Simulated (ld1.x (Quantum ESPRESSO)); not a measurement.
**Pseudopotential generation for Be: PAW, LDA (PW92)**

Aim: build the potential from the settings below, then test how well it stands in for the atom: other configurations, scattering, ghost states and the plane-wave cutoff that it needs.

The numbers are computed with ld1.x (Quantum ESPRESSO) 7.5 (LDA (PW92), scalar-relativistic, spin-unpolarised reference atom).

### 1 The design

The settings as typed:

* element: beryllium (Be, Z = 4)
* type: PAW
* frozen core: [He]
* valence charge: 2
* reference configuration: 2s2 2p0
* partial waves: 2s (bound): rcut 1.75, rcutus 2.05 bohr; 2s channel at 0.75 Ry: rcut 1.75, rcutus 2.05 bohr; 2p (bound, empty): rcut 3.90, rcutus 4.20 bohr; 2p channel at 0.85 Ry: rcut 3.90, rcutus 4.20 bohr; 3d channel at 0.1 Ry: rcut 3.30, rcutus 3.90 bohr
* local potential: all-electron potential smoothed inside 1.65 bohr (lloc = -1)
* core correction: Bessel-smoothed model core inside 1.50 bohr
* augmentation charge: BESSEL, radius 1.75 bohr

### 2 Generating the potential

File Be.in:

```
 &input
   title='Be', zed=4., rel=1, dft='PW', iswitch=3,
   config='[He] 2s2 2p0 3d-2',
   nld=3, rlderiv=4.55, eminld=-2.0, emaxld=5.0, deld=0.02
 /
 &inputp
   pseudotype=3, lpaw=.true., tm=.true., lloc=-1, rcloc=1.65,
   nlcc=.true., new_core_ps=.true., rcore=1.50,
   which_augfun='BESSEL', rmatch_augfun=1.75,
   file_pseudopw='Be.UPF', file_wfcaegen='ae.wfc', file_wfcncgen='nc.wfc', file_beta='beta', file_chi='chi', file_wfcusgen='us.wfc'
 /
5
2S  1  0   2.00   0.00  1.75  2.05  0.0
2S  1  0   0.00   0.75  1.75  2.05  0.0
2P  2  1   0.00   0.00  3.90  4.20  0.0
2P  2  1   0.00   0.85  3.90  4.20  0.0
3D  3  2  -2.00   0.10  3.30  3.90  0.0
 &test
   configts(1)='2s2 2p0'
 /
```

Launch:

```bash
$ ld1.x < Be.in > Be.out
```

What the program wrote to Be.out (without the banner and most projector matrices):

```text
     Program LD1 v.7.5

     !!!!!!!!!!!!!!!!!!! WARNING !!!!!!!!!!!!!!!!!!!!!!!
     Message from routine ld1_readin:
     US requires at least two energies per channel 3D
     !!!!!!!!!!!!!!!!!!!!!!!!!!!!!!!!!!!!!!!!!!!!!!!!!!!
     --------------------------- All-electron run ----------------------------

     Be
     scalar relativistic calculation

     atomic number is  4.00
     dft =PW   lsd =0 sic =0 latt =0  beta=0.20 tr2=1.0E-14
     Exchange-correlation= PW
                           (   1   4   0   0   0   0   0)
     mesh =1041 r(mesh) = 100.85720 a.u. xmin = -7.00 dx = 0.01250
     1 Ry =  13.60569312 eV, c = 137.03599908

     n l     nl                  e(Ry)          e(Ha)          e(eV)
     1 0     1S 1( 2.00)        -7.7134        -3.8567      -104.9464
     2 0     2S 1( 2.00)        -0.4116        -0.2058        -5.6002
     2 1     2P 1( 0.00)        -0.1543        -0.0772        -2.1000

     final scf error:  6.9E-15 reached in  16 iterations

     Etot =     -28.898536 Ry,     -14.449268 Ha,    -393.184614 eV

     Ekin =      28.633560 Ry,      14.316780 Ha,     389.579430 eV
     Encl =     -66.735906 Ry,     -33.367953 Ha,    -907.988253 eV
     Eh   =      14.233125 Ry,       7.116562 Ha,     193.651525 eV
     Exc  =      -5.029315 Ry,      -2.514657 Ha,     -68.427316 eV

     normalization and overlap integrals

     s(1S/1S) =  1.000000  <r> =   0.4250  <r2> =    0.2465  r(max) =   0.2695
     s(2S/2S) =  1.000000  <r> =   2.6194  <r2> =    8.2549  r(max) =   2.0415
     s(2P/2P) =  1.000000  <r> =   3.1863  <r2> =   12.9353  r(max) =   2.2846

     ------------------------ End of All-electron run ------------------------

     --------------------- Generating PAW atomic setup --------------------

      Generating local potential from pseudized AE potential:
      Matching radius rcloc =   1.6500

      Local pseudo, rcloc= 1.630 Estimated cut-off energy=     8.77 Ry

      Computing core charge for nlcc:

       r > 1.51 : true rho core
      Core charge pseudized with two Bessel functions
      Integrated core pseudo-charge :   0.19
      Wfc-us  2S rcutus= 2.042  Estimated cut-off energy=    10.66 Ry
      Wfc-us  2S rcutus= 2.042  Estimated cut-off energy=    13.36 Ry
      Wfc-us  2P rcutus= 4.215  Estimated cut-off energy=     4.47 Ry
      Wfc-us  2P rcutus= 4.215  Estimated cut-off energy=     4.34 Ry
      Wfc-us  3D rcutus= 3.911  Estimated cut-off energy=     6.79 Ry

     Required augmentation: BESSEL   radius:    1.750000
     Suggested rho cutoff for augmentation:  32.16 Ry

     Estimated PAW energy =   -6.138575 Ryd

     The PAW screened D coefficients
     0.39257     0.40315     0.00000     0.00000     0.00000
     0.40315     0.41740     0.00000     0.00000     0.00000
     0.00000     0.00000    -0.08471    -0.00463     0.00000
     0.00000     0.00000    -0.00463     0.13462     0.00000
     0.00000     0.00000     0.00000     0.00000    -0.00063

     The PAW descreened D coefficients (US)
     0.25700     0.25345     0.00000     0.00000     0.00000
     0.25345     0.25147     0.00000     0.00000     0.00000
     0.00000     0.00000     0.58704     0.64021     0.00000
     0.00000     0.00000     0.64021     0.48636     0.00000
     0.00000     0.00000     0.00000     0.00000    -0.00762

     ------------------- End of pseudopotential generation -------------------

     [... the all-electron block is printed once more ...]


     Computing logarithmic derivative in   4.57211
     Computing logarithmic derivative in   4.57211
     Computing the partial wave expansion
     R is outside the sphere for l=    0 j= 0.00
     R is outside the sphere for l=    0 j= 0.00
     R is outside the sphere for l=    1 j= 0.00
     R is outside the sphere for l=    1 j= 0.00
     R is outside the sphere for l=    2 j= 0.00

     ---------------------- Testing the pseudopotential ----------------------

     Be
     scalar relativistic calculation

     atomic number is  4.00   valence charge is  2.00
     dft = SLA  PW   NOGX NOGC   lsd =0 sic =0 latt =0  beta=0.20 tr2=1.0E-14
     mesh =1041 r(mesh) = 100.85720 xmin = -7.00 dx = 0.01250

     n l     nl             e AE (Ry)        e PS (Ry)    De AE-PS (Ry)
     1 0     2S   1( 2.00)       -0.41161       -0.41161        0.00000
     2 1     2P   1( 0.00)       -0.15435       -0.15435       -0.00000

     eps = 1.9E-16  iter =  3

     Etot =     -28.898536 Ry,     -14.449268 Ha,    -393.184614 eV
     Etotps =    -6.138577 Ry,      -3.069288 Ha,     -83.519590 eV

     Ekin =       2.270043 Ry,       1.135021 Ha,      30.885502 eV
     Encl =      -4.767825 Ry,      -2.383913 Ha,     -64.869568 eV
     Ehrt =       1.388521 Ry,       0.694260 Ha,      18.891790 eV
     Ecxc =      -5.029315 Ry,      -2.514657 Ha,     -68.427314 eV
     (Ecc =      -0.101448 Ry,      -0.050724 Ha,      -1.380273 eV)

     ---------------------- End of pseudopotential test ----------------------
```

Wall time 0.81 s (1 thread of Neoverse-V2, shared host). This counts the later configuration tests of the new file too.

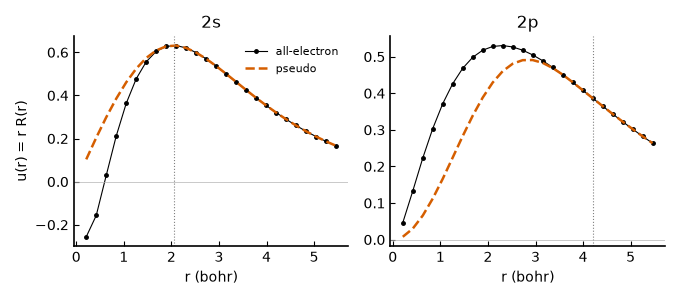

Bound waves of the atom and their pseudo partners (2s, 2p), with the matching radii dotted. The curves join 26 sampled radii.

### 3 Testing the new file in other configurations

File Be.test.in:

```
 &input
   title='Be', zed=4., rel=1, dft='PW', iswitch=2,
   config='[He] 2s2 2p0 3d-2'
 /
 &test
   file_pseudo='Be.UPF', nconf=8,
   configts(1)='2s2 2p0',
   configts(2)='2s1 2p0',
   configts(3)='2s1.5 2p0',
   configts(4)='2s1 2p1',
   configts(5)='2s0 2p1',
   configts(6)='2s0 2p2',
   configts(7)='2s1 2p0', lsdts(7)=1,
   configts(8)='2s1.5 2p0', lsdts(8)=1
 /
```

Launch:

```bash
$ ld1.x < Be.test.in > Be.test.out
```

Be.test.out, the pseudopotential blocks:

```text
     ---------------------- Testing the pseudopotential ----------------------

     Be
     scalar relativistic calculation

     atomic number is  4.00   valence charge is  2.00
     dft =SLA  PW   NOGX NOGC   lsd =0 sic =0 latt =0  beta=0.20 tr2=1.0E-14
     mesh =1041 r(mesh) = 100.85720 xmin = -7.00 dx = 0.01250

     n l     nl             e AE (Ry)        e PS (Ry)    De AE-PS (Ry)
     1 0     2S   1( 2.00)       -0.41161       -0.41161        0.00000
     2 1     2P   1( 0.00)       -0.15435       -0.15435       -0.00000

     eps = 1.9E-16  iter =  3

     Etot =     -28.898536 Ry,     -14.449268 Ha,    -393.184614 eV
     Etotps =    -6.138577 Ry,      -3.069288 Ha,     -83.519590 eV

     Ekin =       2.270043 Ry,       1.135021 Ha,      30.885502 eV
     Encl =      -4.767825 Ry,      -2.383913 Ha,     -64.869568 eV
     Ehrt =       1.388521 Ry,       0.694260 Ha,      18.891790 eV
     Ecxc =      -5.029315 Ry,      -2.514657 Ha,     -68.427314 eV
     (Ecc =      -0.101448 Ry,      -0.050724 Ha,      -1.380273 eV)

     ---------------------- End of pseudopotential test ----------------------

     ---------------------- Testing the pseudopotential ----------------------

     Be
     [...]
     n l     nl             e AE (Ry)        e PS (Ry)    De AE-PS (Ry)
     1 0     2S   1( 1.00)       -1.00256       -1.00297        0.00041
     2 1     2P   1( 0.00)       -0.72159       -0.72104       -0.00055

     eps = 2.2E-16  iter =  7

     Etot =     -28.199339 Ry,     -14.099670 Ha,    -383.671556 eV
     Etotps =    -5.439246 Ry,      -2.719623 Ha,     -74.004718 eV
     dEtot_ae =       0.699197 Ry
     dEtot_ps =       0.699330 Ry,   Delta E=      -0.000133 Ry

     [...]
     ---------------------- End of pseudopotential test ----------------------

     ---------------------- Testing the pseudopotential ----------------------

     Be
     [...]
     n l     nl             e AE (Ry)        e PS (Ry)    De AE-PS (Ry)
     1 0     2S   1( 1.50)       -0.69522       -0.69531        0.00009
     2 1     2P   1( 0.00)       -0.42138       -0.42126       -0.00012

     eps = 1.2E-15  iter =  7

     Etot =     -28.623038 Ry,     -14.311519 Ha,    -389.436273 eV
     Etotps =    -5.863059 Ry,      -2.931529 Ha,     -79.770980 eV
     dEtot_ae =       0.275498 Ry
     dEtot_ps =       0.275518 Ry,   Delta E=      -0.000020 Ry

     [...]
     ---------------------- End of pseudopotential test ----------------------

     ---------------------- Testing the pseudopotential ----------------------

     Be
     [...]
     n l     nl             e AE (Ry)        e PS (Ry)    De AE-PS (Ry)
     1 0     2S   1( 1.00)       -0.45098       -0.45056       -0.00042
     2 1     2P   1( 1.00)       -0.19109       -0.19158        0.00049

     eps = 1.6E-15  iter = 11

     Etot =     -28.639966 Ry,     -14.319983 Ha,    -389.666582 eV
     Etotps =    -5.880556 Ry,      -2.940278 Ha,     -80.009036 eV
     dEtot_ae =       0.258571 Ry
     dEtot_ps =       0.258021 Ry,   Delta E=       0.000550 Ry

     [...]
     ---------------------- End of pseudopotential test ----------------------

     ---------------------- Testing the pseudopotential ----------------------

     Be
     [...]
     n l     nl             e AE (Ry)        e PS (Ry)    De AE-PS (Ry)
     1 0     2S   1( 0.00)       -1.00791       -1.01424        0.00632  !
     2 1     2P   1( 1.00)       -0.72833       -0.72906        0.00073

     eps = 3.5E-15  iter =  7

     Etot =     -27.919073 Ry,     -13.959536 Ha,    -379.858338 eV
     Etotps =    -5.158780 Ry,      -2.579390 Ha,     -70.188781 eV
     dEtot_ae =       0.979463 Ry
     dEtot_ps =       0.979796 Ry,   Delta E=      -0.000333 Ry

     [...]
     ---------------------- End of pseudopotential test ----------------------

     ---------------------- Testing the pseudopotential ----------------------

     Be
     [...]
     n l     nl             e AE (Ry)        e PS (Ry)    De AE-PS (Ry)
     1 0     2S   1( 0.00)       -0.48129       -0.48614        0.00485
     2 1     2P   1( 2.00)       -0.21935       -0.22003        0.00068

     eps = 2.5E-15  iter = 10

     Etot =     -28.378983 Ry,     -14.189492 Ha,    -386.115735 eV
     Etotps =    -5.619194 Ry,      -2.809597 Ha,     -76.453027 eV
     dEtot_ae =       0.519553 Ry
     dEtot_ps =       0.519383 Ry,   Delta E=       0.000170 Ry

     [...]
     ---------------------- End of pseudopotential test ----------------------

     ---------------------- Testing the pseudopotential ----------------------

     Be
     [...]
     n l     nl             e AE (Ry)        e PS (Ry)    De AE-PS (Ry)
     1 0     2S   1( 1.00)       -1.05113       -1.05155        0.00042
     2 1     2P   1( 0.00)       -0.76579       -0.76581        0.00003
     1 0     2S   2( 0.00)       -0.87812       -0.87958        0.00145
     2 1     2P   2( 0.00)       -0.60866       -0.60906        0.00040

     eps = 1.1E-15  iter =  7

     Etot =     -28.234845 Ry,     -14.117422 Ha,    -384.154631 eV
     Etotps =    -5.474676 Ry,      -2.737338 Ha,     -74.486763 eV
     dEtot_ae =       0.663691 Ry
     dEtot_ps =       0.663901 Ry,   Delta E=      -0.000209 Ry

     [...]
     ---------------------- End of pseudopotential test ----------------------

     ---------------------- Testing the pseudopotential ----------------------

     Be
     [...]
     n l     nl             e AE (Ry)        e PS (Ry)    De AE-PS (Ry)
     1 0     2S   1( 1.00)       -0.71785       -0.71793        0.00008
     2 1     2P   1( 0.00)       -0.44124       -0.44126        0.00002
     1 0     2S   2( 0.50)       -0.66623       -0.66635        0.00012
     2 1     2P   2( 0.00)       -0.39599       -0.39581       -0.00018

     eps = 3.5E-15  iter =  7

     Etot =     -28.629443 Ry,     -14.314722 Ha,    -389.523421 eV
     Etotps =    -5.869459 Ry,      -2.934730 Ha,     -79.858060 eV
     dEtot_ae =       0.269093 Ry
     dEtot_ps =       0.269118 Ry,   Delta E=      -0.000025 Ry

     [...]
     ---------------------- End of pseudopotential test ----------------------
```

Energies count from the reference configuration 2s2 2p0; the error is all-electron less pseudo. Spin-polarised rows fill open shells by Hund's rule and count from the unpolarised reference.

```tsv
valence configuration	charge	ΔE all-electron (eV)	error AE − PS (meV)
2s1 2p0	+1	9.513	-1.8
2s1.5 2p0	+0.5	3.748	-0.3
2s1 2p1	0	3.518	+7.5
2s0 2p1	+1	13.326	-4.5
2s0 2p2	0	7.069	+2.3
2s1 2p0 (spin-polarised)	+1	9.030	-2.8
2s1.5 2p0 (spin-polarised)	+0.5	3.661	-0.3
```

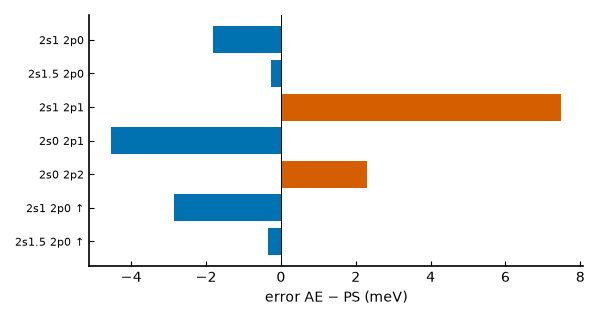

Error of the potential in each test configuration; ↑ marks spin-polarised tests.

### 4 Logarithmic derivatives

Taken from the files of the generation run. The phase is arctan(r·u′/u) with u = r·R, unwrapped, with energies in Ry. A pole is an energy at which the radial function vanishes at the test radius. The pseudo phase is shifted by a multiple of π to meet the all-electron one at the reference energy. Levels narrower than the energy grid can be missing from the poles. Left out: d, where the overlap operator is not positive , so their phases aren't trusted. The last column is the largest difference on the grid between −1 and +1 Ry.

```tsv
channel	radius (bohr)	reference (Ry)	poles AE	poles PS	window around the reference with phases within 0.05 rad (Ry)	largest difference near zero (rad)
s	4.57	-0.41	-0.32, 1.45, 4.31	-0.32, 1.45, 4.27	the whole range	0.000
p	4.57	-0.15	-0.01, 1.49, 4.01	-0.01, 1.45, 3.58	below 1.8	0.015
```

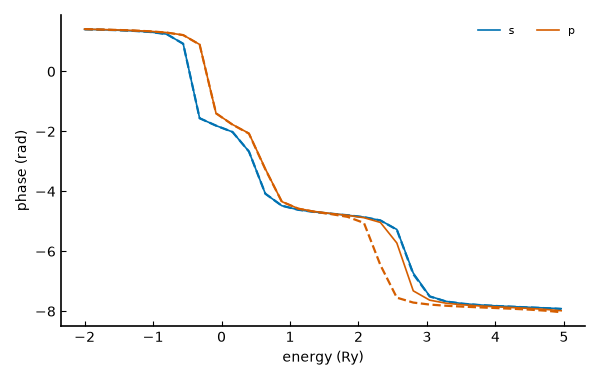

All-electron (solid) and pseudo (dashed) phases against energy.

### 5 Cutoff and ghost test in a Bessel basis

A separate test, outside the generator: the pseudo-atom's Hamiltonian at the reference potential is diagonalised in spherical Bessel functions j_l(qr) that vanish at 20 bohr, with q² up to the cutoff.

No cutoffs are read. The overlap operator is not positive in d (lowest eigenvalue -15.225), so the test is not defined there. The ghost test is not conclusive.

### 6 Results

| quantity | value |
| --- | --- |
| cutoffs | not determined |
| bound ghosts | not determined |
| largest test error (AE − PS), unpolarised tests | +7.5 meV, for 2s1 2p1 |
| largest phase difference near zero energy, channels read | 0.015 rad |
| lowest eigenvalue of the overlap (Bessel basis) | -15.225 (d) |

**Reading.** The overlap operator is not positive definite in d, so a plane-wave run would break down once the basis is large enough. The worst unpolarised test, 2s1 2p1, is off by 7.5 meV on 3.5 eV; by total energies transferability rates as good. No cutoffs are read. Ghosts could not be judged. Near zero energy the phases of the channels with partial waves that could be evaluated agree within 0.015 rad.
